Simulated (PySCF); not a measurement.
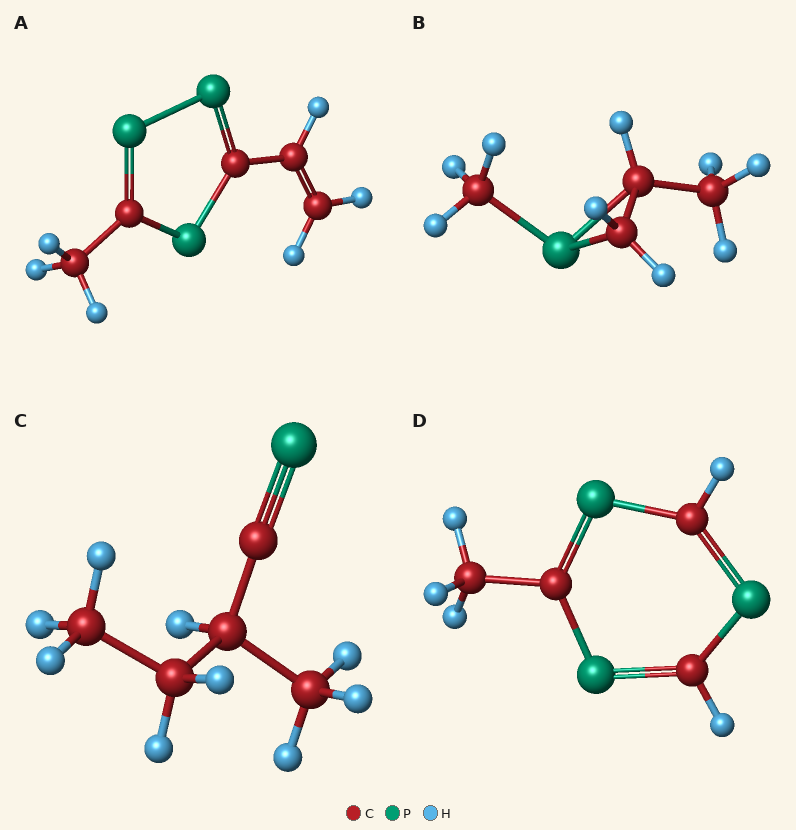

(Drawn from a calculation with PySCF.)

Which panel belongs to which SMILES?
(1) C[C@@H]1CP1C
(2) C=Cc1ppc(C)[p-]1
(3) CC[C@H](C)C#P
(4) Cc1pcpcp1

A is (2), B is (1), C is (3), D is (4).

Time and hardware: 4 timed runs behind this (inputs of 12 to 15 atoms) needed 51 s to 1.9 min of wall time each, on one thread (processor not recorded).
